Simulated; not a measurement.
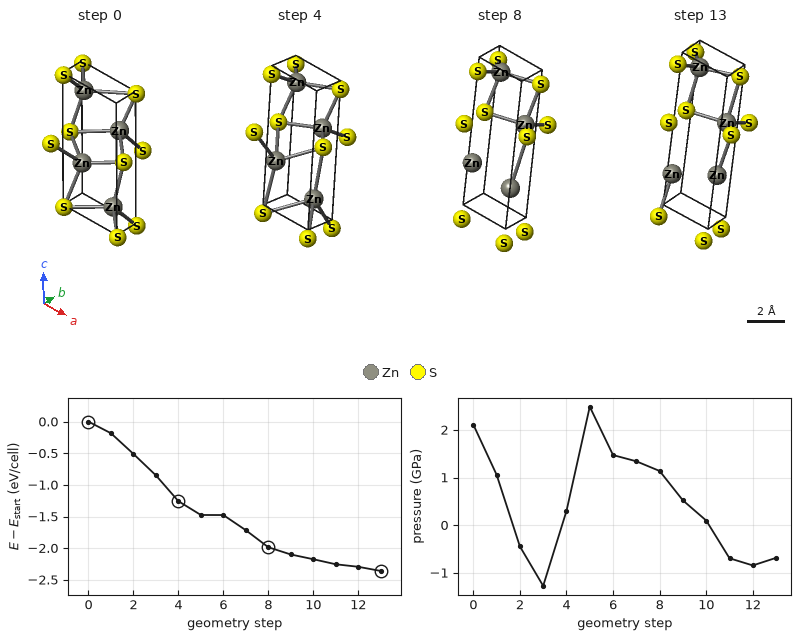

Frames of a relaxation of solid Zn$_{2}$S (a generated structure, set up in P1) (coarse preliminary run), marked on the history of the run. Style: ball-and-stick. Shown: the cell of the calculation, reduced to other axes, slightly off an axis. Lengths and directions refer to the drawn axes.

All numbers below come from DFT PBE, scalar-relativistic, plane waves, PAW.

Input
```yaml
crystal:
  lattice:
    - [-0.0583299918, 3.1242705911, 3.1687351]
    - [3.067467844, 3.0854710806, -0.0195304813]
    - [-3.0169042628, 6.1399090613, -3.0017729873]
  atoms:
    - { symbol: Zn, position: [0.4298538214, 0.3338222588, 0.8597993691] }
    - { symbol: Zn, position: [0.8409261092, 0.9294924519, 0.3723021986] }
    - { symbol: Zn, position: [0.1449334962, 0.0924615228, 0.6582861944] }
    - { symbol: Zn, position: [0.5793435407, 0.6553596489, 0.1263280537] }
    - { symbol: S, position: [0.5090474305, 0.4592381597, 0.4984169985] }
    - { symbol: S, position: [-0.0041043979, 0.029625958, -0.0151328143] }
basis:
  ecutwfc: 420
kpoints:
  mp_grid: { grid: [6, 6, 6] }
hamiltonian:
  xc: pbe
scf:
  occupations: { method: gaussian, width: 0.2 }
  lower_state_search: "off"
output:
  forces: true
  stress: true
  eigenvalues: true
relax:
  adjacent_minimum: "off"
  f_tol: 0.025
  max_steps: 60
  cell: { stress_tol: 0.25 }
```

Command:
```bash
dft run input.yaml --threads 1 --pin off --max-ram 2560MiB --backend cpu --events-out ev --progress --plain --runs-dir out
```

> Describe the path.

The run was cut off at its time limit before the relaxation converged, so the last structure is only a point on the way. The largest move relative to the cell is that of Zn2, 1.50 Å along [−3 −1 −2]. Largest moves by element: Zn 1.50 Å, S 0.84 Å. Cell: a 4.351 → 3.901 Å (−10.3 %), b 4.450 → 4.434 Å (−0.4 %), c 7.433 → 8.680 Å (+16.8 %), α 90.8° → 90.4°, β 106.5° → 97.6°, γ 119.0° → 124.9°. Volume +2.4 %. Near-neighbour distances that change, for instance: Zn2–S5 2.357 → 4.212 Å, Zn4–S6 2.818 → 4.159 Å, Zn2–S5 (another image) 2.917 → 4.210 Å, Zn4–S6 (another image) 2.762 → 4.050 Å. Bonds break, among them: Zn2–S5 (2.36 → 4.21 Å), Zn4–S6 (2.65 → 3.83 Å). Bond angles that change, for instance: Zn3–S5–Zn4 116.2° → 82.5°, S5–Zn3–S6 114.4° → 92.1°, Zn1–S5–Zn3 68.2° → 87.6°. The space group stays P1 (No. 1). Over 13 geometry steps the energy falls by 2.361 eV per cell of the calculation. The largest force component goes from 0.73 to 0.15 eV/Å. The pressure goes from 2.11 to −0.69 GPa. Cost: 9.2 min on 1 thread of Intel(R) Xeon(R) 6975P-C (Granite Rapids), with other jobs on the host, peak memory 0.71 GiB. From step 0 to 4: S5 moves most (0.48 Å), volume −2.5 %, energy −1.257 eV per cell of the calculation. From step 4 to 8: Zn atoms move most (0.51 Å), volume +1.7 %, energy −0.728 eV per cell of the calculation. From step 8 to 13: Zn2 moves most (0.76 Å), volume +3.3 %, energy −0.375 eV per cell of the calculation.

| step | E − E(0), meV/atom | largest force component, eV/Å | pressure, GPa | volume, Å³/atom |
| --- | --- | --- | --- | --- |
| 0 | 0.00 | 0.7284 | 2.11 | 19.777 |
| 1 | -30.59 | 0.4471 | 1.06 | 19.825 |
| 2 | -85.07 | 0.4892 | -0.45 | 19.798 |
| 3 | -141.60 | 0.5885 | -1.27 | 19.639 |
| 4 | -209.58 | 0.3748 | 0.30 | 19.292 |
| 5 | -246.01 | 0.4159 | 2.49 | 19.061 |
| 6 | -246.16 | 0.6366 | 1.47 | 19.173 |
| 7 | -286.11 | 0.7577 | 1.34 | 19.689 |
| 8 | -330.98 | 0.2754 | 1.14 | 19.611 |
| 9 | -350.06 | 0.1290 | 0.52 | 20.099 |
| 10 | -362.57 | 0.1429 | 0.10 | 20.444 |
| 11 | -375.88 | 0.2144 | -0.69 | 20.658 |
| 12 | -382.50 | 0.2044 | -0.85 | 20.546 |
| 13 | -393.48 | 0.1473 | -0.69 | 20.256 |
